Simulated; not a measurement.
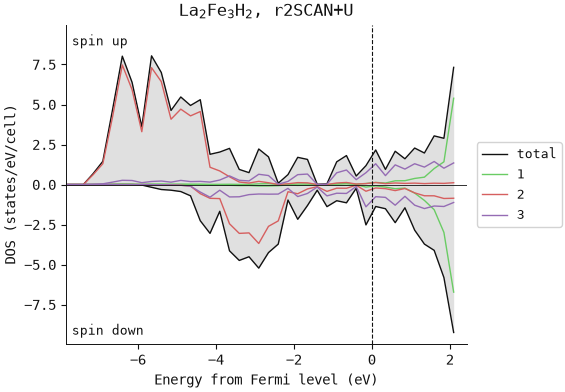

Density of states. Energies are counted from the Fermi level. The partial curves are projected on Löwdin-orthogonalised atomic shells. Spin-down states are drawn negative.

Calculation on La2Fe3H2 (interface cell), 7 atoms in the cell.

DFT with r2SCAN, PAW plane waves, Ueff = 5.74 eV on Fe d, spin-polarised, 5×5×3 k mesh, 500 eV cutoff, Fermi-Dirac smearing of 0.12 eV.

### The numbered curves are projections. Which is which? The candidates: Fe 3d, La 4f, La 5d.

1 is La 4f; 2 is Fe 3d; 3 is La 5d.

### What is the density of states at the Fermi level?

It is a metal. The density of states at the Fermi level is about 3.6 per eV and cell (mean within 0.25 eV), or 0.52 per atom.

This magnetic state lies 8 meV an atom above the lowest one found. The atoms aren't at rest in this cell (largest force 5.1 eV/Å), so the relaxed material can differ.

Run time: the run behind this (7 atoms in its input) took 3.9 min of wall time on one thread (processor not recorded). Command: `dft run input.yaml --threads 1 --pin off --max-ram 2560MiB --backend cpu --events-out ev --progress --plain --runs-dir out`. The program was a development build.
